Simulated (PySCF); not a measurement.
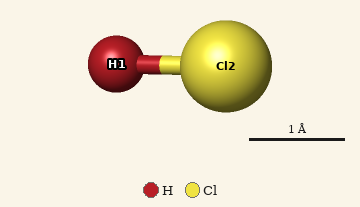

*The structure as given in the input (ball-and-stick view, seen at a tilt; atoms are numbered from 1 in the order of the input).*

**Frequency calculation of HCl**

HCl, computed with RKS PBE0-D4/def2-TZVP, density fitting (PySCF 2.14.0).

The geometry comes from this level: PBE0-D4/def2-TZVP.

Input
```python
import json, numpy as np
from pyscf import gto, scf, dft, mp, cc
EV, BOHR = 27.211386245988, 0.529177210903
mol = gto.M(atom="""
H 2.103320 0.638724 -0.606926
Cl 2.032096 0.745291 -1.879365
""", basis="def2-tzvp", charge=0, spin=0, max_memory=8670, verbose=0)
def mean_field(mol, dm=None):
    mf = dft.RKS(mol, xc="pbe0").density_fit()
    mf.conv_tol = 1e-9; mf.grids.level = 4
    mf.kernel(dm0=dm)
    if not mf.converged: mf = mf.newton().run(mf.mo_coeff, mf.mo_occ)
    assert mf.converged
    return mf
def d4(mol):
    from pyscf.dispersion.dftd4 import DFTD4Dispersion
    real = gto.M(atom=[(mol.atom_pure_symbol(i), mol.atom_coord(i)) for i in range(2)], unit='B', charge=mol.charge, spin=None, basis='def2-svp', verbose=0)
    r = DFTD4Dispersion(real, xc="pbe0", atm=True).get_dispersion(grad=True); return r["energy"], r["gradient"]
def energy_and_gradient(mol, dm=None):
    mf = mean_field(mol, dm); e, g = d4(mol)
    return mf, (mf.e_tot + e) * EV, (mf.nuc_grad_method().kernel()[:2] + g) * EV / BOHR
out = {}
from pyscf.hessian import thermo
mf = mean_field(mol); n = mol.natm; h = mf.Hessian().kernel(); x0 = mol.atom_coords()
for i in range(n):
    for a in range(3):
        g = []
        for s in (1, -1):
            x = x0.copy(); x[i, a] += s * 0.005; g.append(d4(mol.set_geom_(x, unit='B', inplace=False))[1])
        h[i, :, a, :] += (g[0] - g[1]) / 0.01
for i in range(n): h[i, i] -= h[i].sum(0)  # translational sum rule: the analytic Hessian lacks the grid's response
w = thermo.harmonic_analysis(mol, h, imaginary_freq=False)['freq_wavenumber']; r = w[w > 0] * 1.239842e-4; T = [298.15, 498.15, 698.15, 898.15]
print("Vibrations: " + " ".join(f"{a:.2f}" for a in w) + f" cm⁻¹, zero-point energy {r.sum() / 2:.6f} eV")
A = [r.sum() / 2 + 8.617333e-5 * t * np.log(1 - np.exp(-r / 8.617333e-5 / t)).sum() for t in T]
out.update(energy=(mf.e_tot + d4(mol)[0]) * EV, converged=True, hessian=(h.transpose(0, 2, 1, 3).reshape(3 * n, -1) * EV / BOHR**2).round(5).tolist(), temperatures=T, free_energy=A)
out['s2'] = mf.spin_square()[0]; out['nelec'] = mol.nelec
print(f"Total energy {out['energy']:.6f} eV, <S^2> {out['s2']:.4f}")
json.dump(out, open("out.json", "w"), default=float)
```

Hardware: 4 threads of Arm Neoverse V2, 23 GiB of memory available, shared host.

Run as:
```bash
OMP_NUM_THREADS=4 python run.py
```

The program's output
```
Vibrations: 2996.11 cm⁻¹, zero-point energy 0.185735 eV
Total energy -12535.321564 eV, <S^2> 0.0000
```

Summary

- outcome: converged
- total energy: −12535.3216 eV
- wall time: 2.5 s (CPU time 6.3 s)
- peak memory: 0.46 GiB
